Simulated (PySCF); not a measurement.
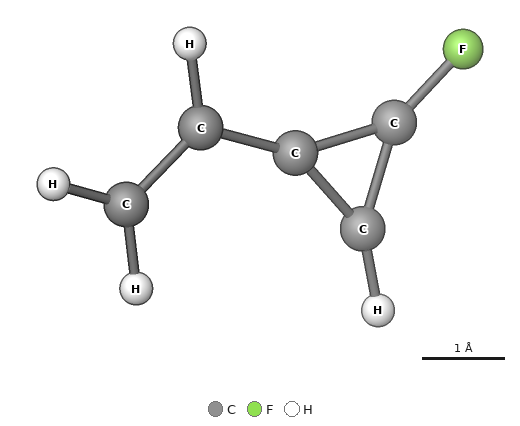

The structure (ball-and-stick view, seen at a tilt).

NMR shielding calculation, with input and output: C$_{5}$H$_{4}$F (charge +1)

- system: C$_{5}$H$_{4}$F, charge +1, SMILES C=Cc1[cH+]c1F
- method: GIAO PBE0/pcSseg-1 NMR shielding, non-relativistic, gas phase (PySCF 2.14.0)

The geometry comes from this level: GFN2-xTB. Figures and captions count atoms from 1; the log counts them from 0 in places.

Input:
```
{"job": {"kind": "nmr", "xc": "PBE0", "basis": "pcSseg-1"}, "charge": 1, "multiplicity": 1}
C     -1.778813    -0.559976     0.243007
C     -0.926460     0.253118    -0.411010
C      0.450127     0.229929    -0.150729
C      1.563953    -0.283863     0.546057
C      1.750998     0.695135    -0.383668
F      2.534441     1.468612    -1.008621
H     -2.837872    -0.535286     0.035857
H     -1.442320    -1.261316     0.992185
H     -1.275541     0.952950    -1.160314
H      1.970369    -0.954649     1.274709
```

The first line tells a small driver script what to run in PySCF; the rest is the geometry in Å.

Run as:
```bash
OMP_NUM_THREADS=1 python <driver script> task.json out
```

What the program printed:
```
coarse grid: 9000 points
cycle   1  E = -291.9288422326  dE =  1.432e+00  |g| = 4.570e-01  |ddm| = 2.995e+00
cycle   2  E = -291.8740297039  dE =  5.481e-02  |g| = 7.014e-01  |ddm| = 1.010e+00
cycle   3  E = -291.9756280286  dE = -1.016e-01  |g| = 7.252e-02  |ddm| = 5.668e-01
cycle   4  E = -291.9762577426  dE = -6.297e-04  |g| = 4.263e-02  |ddm| = 7.404e-02
cycle   5  E = -291.9766835676  dE = -4.258e-04  |g| = 1.020e-02  |ddm| = 4.110e-02
cycle   6  E = -291.9767090869  dE = -2.552e-05  |g| = 1.853e-03  |ddm| = 9.192e-03
cycle   7  E = -291.9767097713  dE = -6.844e-07  |g| = 7.400e-04  |ddm| = 2.496e-03
final grid: 89136 points
cycle   8  E = -292.0180763991  dE = -2.059e-05  |g| = 5.469e-03  |ddm| = 2.584e-02
cycle   9  E = -292.0180747788  dE =  1.620e-06  |g| = 6.370e-03  |ddm| = 8.894e-03
cycle  10  E = -292.0180837271  dE = -8.948e-06  |g| = 1.414e-03  |ddm| = 5.980e-03
cycle  11  E = -292.0180840954  dE = -3.683e-07  |g| = 1.186e-04  |ddm| = 1.397e-03
cycle  12  E = -292.0180840975  dE = -2.097e-09  |g| = 7.658e-05  |ddm| = 1.656e-04
cycle  13  E = -292.0180840990  dE = -1.466e-09  |g| = 1.355e-05  |ddm| = 7.884e-05
cycle  14  E = -292.0180840990  dE = -3.303e-11  |g| = 6.299e-06  |ddm| = 1.727e-05
```

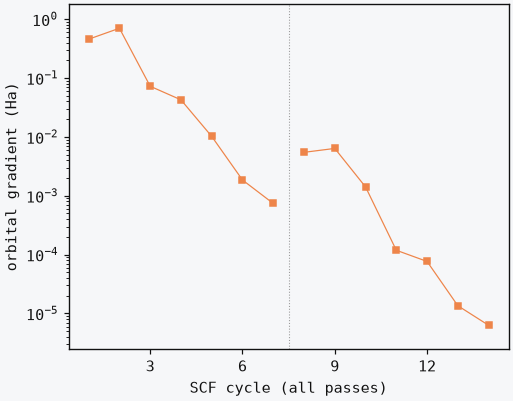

Convergence of the self-consistent field: orbital gradient against the SCF cycle. The dotted line marks the change from a coarse to the final integration grid. The first 7 cycles use a coarse grid, the final grid takes over at cycle 8, and the field converges after 14 cycles in all.

```
converged SCF energy = -292.0180840990

GIAO shielding tensors (ppm)
atom      isotropic    diamagn.    paramagn.     s11        s22        s33       span
  0 C       -0.385     254.549    -254.934   -131.457    -39.710    170.012    301.468
  1 C       66.681     253.616    -186.935    -43.433     68.730    174.745    218.178
  2 C       22.008     253.055    -231.046   -114.284      9.580    170.729    285.012
  3 C       36.405     253.125    -216.720    -91.115     17.813    182.517    273.631
  4 C        8.590     256.296    -247.706    -61.268    -13.650    100.689    161.958
  5 F      237.453     465.525    -228.072     15.494    166.972    529.893    514.399
  6 H       22.969      26.901      -3.933     19.030     23.430     26.446      7.416
  7 H       23.037      29.774      -6.737     17.834     23.868     27.410      9.576
  8 H       23.959      28.328      -4.368     21.389     23.695     26.794      5.405
  9 H       22.987      29.488      -6.501     22.053     23.131     23.778      1.725
```

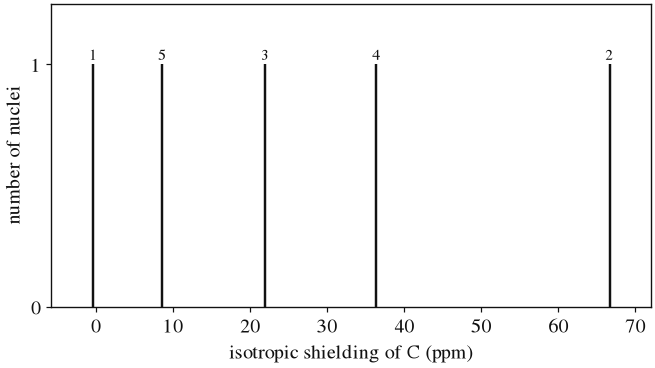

Isotropic shieldings of the carbon nuclei in this fixed geometry, labelled by atom number; shielding grows to the right, so chemical shift grows to the left. The least shielded is C1 (−0.4 ppm), the most shielded C2 (66.7 ppm).

Summary:

| quantity | value |
| --- | --- |
| outcome | converged |
| total energy | −292.018084 hartree |
| HOMO | −13.88 eV |
| LUMO | −7.99 eV |
| isotropic shielding, C | −0.4 to 66.7 ppm |
| isotropic shielding, F | 237.5 ppm |
| isotropic shielding, H | 23.0 to 24.0 ppm |
| hardware | 1 CPU thread, shared host |
| wall time | 7.6 s |
| peak memory | 0.54 GiB |

Hardware: one thread of Arm Neoverse V2. The machine was shared with other jobs.
